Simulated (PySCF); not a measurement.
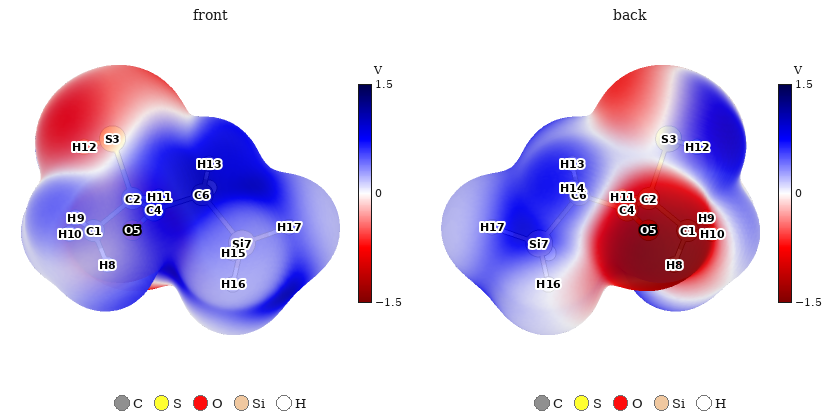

*C₄H₁₀OSSi (SMILES C[C@H](S)C(=O)C[SiH3]). The electrostatic potential painted on the density surface at 0.001 e/bohr³, seen from the front and from behind; the colour scale runs from red (negative) to blue (positive).*

Geometry: GFN2-xTB.

Computed with PBE0/pcSseg-1, SCF density, gas phase, non-relativistic (PySCF).

```json
{"atom": "C", "x (Å)": "2.0826", "y (Å)": "0.0015", "z (Å)": "-0.8902"}
{"atom": "C", "x (Å)": "0.6424", "y (Å)": "0.4663", "z (Å)": "-0.7937"}
{"atom": "S", "x (Å)": "0.4665", "y (Å)": "2.2260", "z (Å)": "-1.3046"}
{"atom": "C", "x (Å)": "0.0876", "y (Å)": "0.4142", "z (Å)": "0.6223"}
{"atom": "O", "x (Å)": "0.8178", "y (Å)": "0.4703", "z (Å)": "1.5846"}
{"atom": "C", "x (Å)": "-1.3861", "y (Å)": "0.2852", "z (Å)": "0.7124"}
{"atom": "Si", "x (Å)": "-1.8237", "y (Å)": "-1.5820", "z (Å)": "0.7729"}
{"atom": "H", "x (Å)": "2.1337", "y (Å)": "-1.0709", "z (Å)": "-0.7093"}
{"atom": "H", "x (Å)": "2.4923", "y (Å)": "0.2158", "z (Å)": "-1.8744"}
{"atom": "H", "x (Å)": "2.6837", "y (Å)": "0.5041", "z (Å)": "-0.1347"}
{"atom": "H", "x (Å)": "-0.0072", "y (Å)": "-0.0743", "z (Å)": "-1.4847"}
{"atom": "H", "x (Å)": "1.2254", "y (Å)": "2.7235", "z (Å)": "-0.3308"}
{"atom": "H", "x (Å)": "-1.8759", "y (Å)": "0.7557", "z (Å)": "-0.1378"}
{"atom": "H", "x (Å)": "-1.7392", "y (Å)": "0.7476", "z (Å)": "1.6329"}
{"atom": "H", "x (Å)": "-1.3483", "y (Å)": "-2.2121", "z (Å)": "-0.4623"}
{"atom": "H", "x (Å)": "-1.1778", "y (Å)": "-2.1915", "z (Å)": "1.9304"}
{"atom": "H", "x (Å)": "-3.2808", "y (Å)": "-1.6676", "z (Å)": "0.8571"}
```

Where is the surface potential most negative and most positive?

Answer. The most negative region (about −1.5 V, or −35 kcal/mol for a unit charge) lies over O5, the most positive (about +1.0 V, or +23 kcal/mol for a unit charge) over Si7, H11 and H13. O5 is a likely acceptor of a hydrogen bond.

What dipole moment does the calculation give?

Answer. Its dipole moment is 1.83 D.

Cost: the PBE0/pcSseg-1 NMR shielding run behind this (17 atoms in its input) needed 25 s (wall time) on one thread of Intel Xeon 6975P-C, with a peak memory of 0.76 GiB. The host was shared with other jobs.
